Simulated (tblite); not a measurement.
# C2H4O2S (SMILES CSC(=O)O): GFN1-xTB

Aim: the electronic atomisation energy of C2H4O2S at GFN1-xTB, from 5 runs. 

The results are computed with tblite 0.8.0.

18 further runs of the same task are left out: 18 set aside as unsound or not needed.

## 1. The structure to begin with

C2H4O2S: 9 atoms, total charge 0, spin state singlet. SMILES: `CSC(=O)O`. The shape was relaxed beforehand at GFN1-xTB. This is one conformer, not always the lowest.

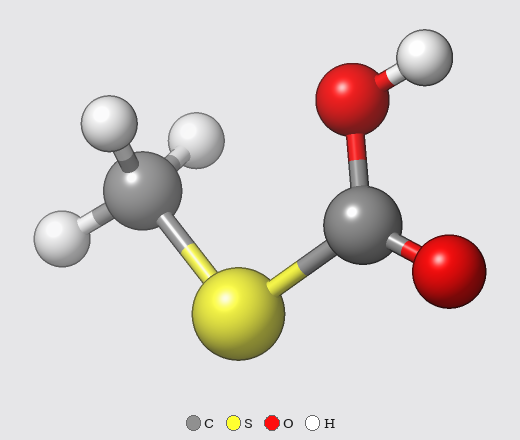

Viewed from a chosen angle; carbon grey, sulfur yellow, oxygen red, hydrogen white.

## 2. Vibrational wavenumbers at GFN1-xTB

geom.xyz

```xyz
9
start geometry
C     -0.577831    -1.045910    -0.803239
S      1.145245    -0.639743    -0.423998
C      0.957065     0.759921     0.607728
O      1.879854     1.352840     1.090138
O     -0.323301     1.108366     0.808804
H     -1.063547    -0.223285    -1.322776
H     -0.546953    -1.919821    -1.448971
H     -1.128538    -1.280361     0.104666
H     -0.341995     1.887993     1.387638
```

calc.py

```python
# GFN1-xTB harmonic vibrations
import json
import numpy as np
from tblite.interface import Calculator
from tblite.interface import symbols_to_numbers
from ase.data import atomic_masses

symbols = list(map(str, np.loadtxt("geom.xyz", skiprows=2, usecols=0, dtype=str, ndmin=1)))
numbers = np.array(symbols_to_numbers(symbols))
positions = np.loadtxt("geom.xyz", skiprows=2, usecols=(1, 2, 3), ndmin=2) / 0.52917721

calc = Calculator("GFN1-xTB", numbers, positions, charge=0, uhf=0)
calc.set("verbosity", 0)
calc.set("accuracy", 0.01)
sp = calc.singlepoint()
h = 0.005  # bohr
n = positions.size
H, D = np.zeros((n, n)), np.zeros((n, 3))
for a in range(n):
    g, d = [], []
    for sign in (1, -1):
        x = positions.ravel().copy()
        x[a] += sign * h
        calc.update(x.reshape(-1, 3))
        y = calc.singlepoint()
        g.append(y.get('gradient').ravel())
        d.append(y.get('dipole'))
    H[a], D[a] = (g[0] - g[1]) / (2 * h), (d[0] - d[1]) / (2 * h)
mass = np.repeat(atomic_masses[numbers], 3)
H = (H + H.T) / 2 / np.sqrt(np.outer(mass, mass))
# project out translations and rotations
com = positions - atomic_masses[numbers] @ positions / atomic_masses[numbers].sum()
T = [np.tile(v, len(numbers)) for v in np.eye(3)] + [np.cross(com, v).ravel() for v in np.eye(3)]
U, sv, _ = np.linalg.svd((np.array(T) * np.sqrt(mass)).T)
Q = U[:, (sv > 1e-3 * sv.max()).sum():]
w, V = np.linalg.eigh(Q.T @ H @ Q)
freq = np.sign(w) * np.sqrt(np.abs(w)) * 5140.487
inten = (((Q @ V).T / np.sqrt(mass)) @ D) ** 2
inten = inten.sum(axis=1) * 974.88
print(f"E = {sp.get('energy'):.8f} Eh, max gradient {np.abs(sp.get('gradient')).max():.2e} Eh/bohr")
print("mode   frequency/cm^-1   IR/(km/mol)")
for i, (v, s) in enumerate(zip(freq, inten), 1):
    print(f"{i:4d} {v:14.2f} {s:14.3f}")
zpe = freq[freq > 0].sum() / 2 / 219474.63
print(f"imaginary modes: {(freq < -10).sum()}, zero-point energy {zpe:.6f} Eh = {zpe * 27.211386:.4f} eV")
out = {k: np.asarray(sp.get(k)).tolist() for k in ("energy", "gradient", "charges", "dipole", "orbital-energies", "orbital-occupations")}
out.update(symbols=symbols, positions=(positions * 0.529177210903).tolist(), frequencies=freq.tolist(), intensities=inten.tolist(), zpe=zpe)
json.dump(out, open("results.json", "w"))
```

On the command line:

```sh
$ python calc.py
```

What it wrote:

```text
E = -19.49476849 Eh, max gradient 2.39e-05 Eh/bohr
mode   frequency/cm^-1   IR/(km/mol)
   1         106.09          0.035
   2         151.83          0.622
   3         222.45          0.080
   4         408.51          4.176
   5         490.62         35.848
   6         501.14        113.111
   7         662.73        251.552
   8         740.17         82.682
   9         784.45          8.130
  10         969.75         25.687
  11         971.65          6.959
  12        1112.37        368.418
  13        1214.89        162.087
  14        1323.62          3.867
  15        1445.23          9.416
  16        1450.83         14.842
  17        1800.11        753.849
  18        3052.13          7.227
  19        3099.28          5.029
  20        3111.26          4.640
  21        3548.53         93.776
imaginary modes: 0, zero-point energy 0.061892 Eh = 1.6842 eV
```

Run time: 1.9 s. Hardware: 1 thread of Intel Xeon at 2.50GHz (Skylake/Cascade Lake), shared host; peak memory 0.067 GiB.

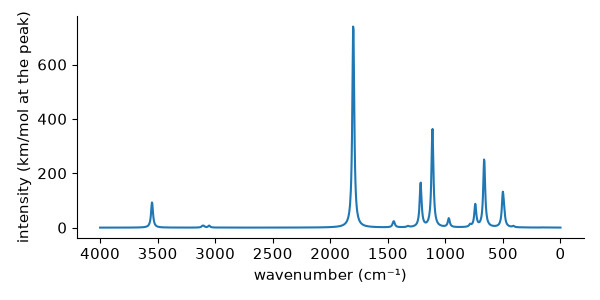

Harmonic infrared spectrum, unscaled, lines broadened by 10 cm⁻¹.

## 3. The C atom: a single-point energy at GFN1-xTB

input.xyz

```xyz
1

C      0.000000     0.000000     0.000000
```

run.py

```python
import json
import numpy as np
from ase.io import read
from tblite.ase import TBLite
from ase.units import Hartree
from ase.units import Debye

system = read("input.xyz")
start = system.get_positions()

system.calc = TBLite(
    method="GFN1-xTB",
    charge=0,
    multiplicity=3,
    accuracy=0.1,
    spin_polarization=1.0,
    verbosity=0,
)
print(f"E: {system.get_potential_energy() / Hartree:.6f} Eh")
print(f"Dipole: {np.linalg.norm(system.get_dipole_moment()) / Debye:.4f} D")
for a, q in zip(system, system.get_charges()):
    print(f"{a.symbol}{a.index + 1} {q:+.4f}")
json.dump(dict(energy=system.get_potential_energy(), forces=system.get_forces().tolist(), dipole=system.get_dipole_moment().tolist(), charges=system.get_charges().tolist(),
               symbols=system.get_chemical_symbols(), start=start.tolist(), final=system.positions.tolist()), open("results.json", "w"))
```

Run the same way, it converges to -1.78467 Eh (log not shown).

## 4. The H atom: the energy at GFN1-xTB

job.py

```python
import json
import numpy as np
from tblite.interface import Calculator

symbols = ["H"]
numbers = np.array([1])
positions = np.array([  # bohr
    [0.000000, 0.000000, 0.000000],
])

calc = Calculator("GFN1-xTB", numbers, positions, charge=0, uhf=1)
calc.set("accuracy", 0.1)
calc.add("spin-polarization", 1.0)
sp = calc.singlepoint()

print(f"E(total): {sp.get('energy') * 2625.4996:.8f} kJ/mol")
eps = np.atleast_2d(sp.get("orbital-energies")) * 27.211386
occ = np.atleast_2d(sp.get("orbital-occupations"))
filled = occ.sum(axis=0) if eps.shape[0] == 1 else occ[0]
homo = np.nonzero(filled > 0.5)[0].max()
print(f"HOMO {eps[0, homo]:.4f} eV")
if homo + 1 < eps.shape[1]:
    print(f"LUMO {eps[0, homo + 1]:.4f} eV, gap {eps[0, homo + 1] - eps[0, homo]:.4f} eV")
mu = sp.get("dipole") * 2.541746
print(f"|mu|: {np.linalg.norm(mu):.4f} D, components " + " ".join(f"{c:.4f}" for c in mu))
q = sp.get("charges")
print("Charges:", " ".join(f"{s}{i + 1}={c:+.4f}" for i, (s, c) in enumerate(zip(symbols, q))))
out = {k: np.asarray(sp.get(k)).tolist() for k in ("energy", "gradient", "charges", "dipole", "orbital-energies", "orbital-occupations")}
out.update(symbols=symbols, positions=(positions * 0.529177210903).tolist())
json.dump(out, open("results.json", "w"))
```

Run the same way, it converges to -0.43724 Eh (log not shown).

## 5. The O atom: the energy at GFN1-xTB

run.py

```python
"""GFN1-xTB single point"""
import json
import numpy as np
from tblite.interface import Calculator

symbols = ["O"]
numbers = np.array([8])
positions = np.array([
    [0.000000, 0.000000, 0.000000],
]) / 0.5291772

calculator = Calculator("GFN1-xTB", numbers, positions, charge=0, uhf=2)
calculator.set("accuracy", 0.1)
calculator.add("spin-polarization", 1.0)
result = calculator.singlepoint()

print(f"E(total): {result.get('energy'):.8f} Eh")
eps = np.atleast_2d(result.get("orbital-energies")) * 27.211386
occ = np.atleast_2d(result.get("orbital-occupations"))
filled = occ.sum(axis=0) if eps.shape[0] == 1 else occ[0]
homo = np.nonzero(filled > 0.5)[0].max()
print("  MO   occupation   energy/eV")
for i in range(max(0, homo - 4), min(eps.shape[1], homo + 5)):
    print(f"{i + 1:4d} {filled[i]:10.4f} {eps[0, i]:12.4f}")
mu = result.get("dipole") * 2.541746
print(f"Dipole moment: {np.linalg.norm(mu):.4f} D, components " + " ".join(f"{c:.4f}" for c in mu))
q = result.get("charges")
print("Charges:", " ".join(f"{s}{i + 1}={c:+.4f}" for i, (s, c) in enumerate(zip(symbols, q))))
out = {k: np.asarray(result.get(k)).tolist() for k in ("energy", "gradient", "charges", "dipole", "orbital-energies", "orbital-occupations")}
out.update(symbols=symbols, positions=(positions * 0.529177210903).tolist())
json.dump(out, open("results.json", "w"))
```

On the command line:

```sh
$ python run.py
```

What it wrote:

```text
------------------------------------------------------------
  cycle        total energy    energy error   density error
------------------------------------------------------------
      1     -4.406538196070  -4.4065382E+00   1.0000000E+00
      2     -4.406538196070   0.0000000E+00   6.0000000E-01
      3     -4.406538196070   0.0000000E+00   3.5996400E-05
      4     -4.406538196070   0.0000000E+00   1.1191048E-13
------------------------------------------------------------

 total:                                   0.001 sec
E(total): -4.40653820 Eh
  MO   occupation   energy/eV
   1     1.0000     -25.0059
   2     1.0000     -19.4022
   3     1.0000     -19.4022
   4     1.0000     -19.4022
Dipole moment: 0.0000 D, components 0.0000 0.0000 0.0000
Charges: O1=+0.0000
```

Wall time 1 s (1 thread of Intel Xeon at 2.50GHz (Skylake/Cascade Lake), shared host); peak memory 0.067 GiB.

## 6. The S atom: a single-point energy at GFN1-xTB

xtb_job.py

```python
import json
import numpy as np
from ase import Atoms
from ase.units import Bohr
from tblite.ase import TBLite
from ase.units import Debye

mol = Atoms(["S"], positions=Bohr * np.array([
    [0.000000, 0.000000, 0.000000],
]))
start = mol.get_positions()

mol.calc = TBLite(
    method="GFN1-xTB",
    charge=0,
    multiplicity=3,
    accuracy=0.1,
    spin_polarization=1.0,
)
print(f"Energy: {mol.get_potential_energy():.6f} eV")
print(f"Dipole: {np.linalg.norm(mol.get_dipole_moment()) / Debye:.4f} D")
for a, q in zip(mol, mol.get_charges()):
    print(f"{a.symbol}{a.index + 1} {q:+.4f}")
json.dump(dict(energy=mol.get_potential_energy(), forces=mol.get_forces().tolist(), dipole=mol.get_dipole_moment().tolist(), charges=mol.get_charges().tolist(),
               symbols=mol.get_chemical_symbols(), start=start.tolist(), final=mol.positions.tolist()), open("results.json", "w"))
```

Run the same way, it converges to -3.56511 Eh (log not shown).

## 7. Outcome

At GFN1-xTB:

| quantity | value |
| --- | --- |
| molecule: total energy | -19.49477 Eh |
| molecule: dipole moment | 3.47 D |
| molecule: HOMO energy | -11.93 eV |
| molecule: LUMO energy | -7.07 eV |
| molecule: HOMO–LUMO gap | 4.86 eV |
| molecule: largest force on an atom | 0.001 eV/Å |
| molecule: lowest harmonic wavenumber | 106 cm⁻¹ |
| molecule: highest harmonic wavenumber | 3549 cm⁻¹ |
| molecule: zero-point energy | 162.5 kJ/mol |
| C atom: total energy | -1.78467 Eh |
| C atom: dipole moment | 0.00 D |
| C atom: largest force on an atom | 0.000 eV/Å |
| H atom: total energy | -0.43724 Eh |
| H atom: dipole moment | 0.00 D |
| H atom: HOMO energy (as the program lists it) | -12.87 eV |
| H atom: largest force on an atom | 0.000 eV/Å |
| O atom: total energy | -4.40654 Eh |
| O atom: dipole moment | 0.00 D |
| O atom: HOMO energy (as the program lists it) | -19.40 eV |
| O atom: largest force on an atom | 0.000 eV/Å |
| S atom: total energy | -3.56511 Eh |
| S atom: dipole moment | 0.00 D |
| S atom: largest force on an atom | 0.000 eV/Å |
| electronic atomisation energy | 48.934 eV |

**Reading.** Taking the molecule apart into free atoms costs 48.93 eV (1128 kcal/mol), before zero-point energy and without spin-orbit coupling. Tight-binding and semi-empirical models aren't fitted to free atoms, so this value can be far from the true one. All 21 modes (molecule) are real, so the shape is a minimum at this level.
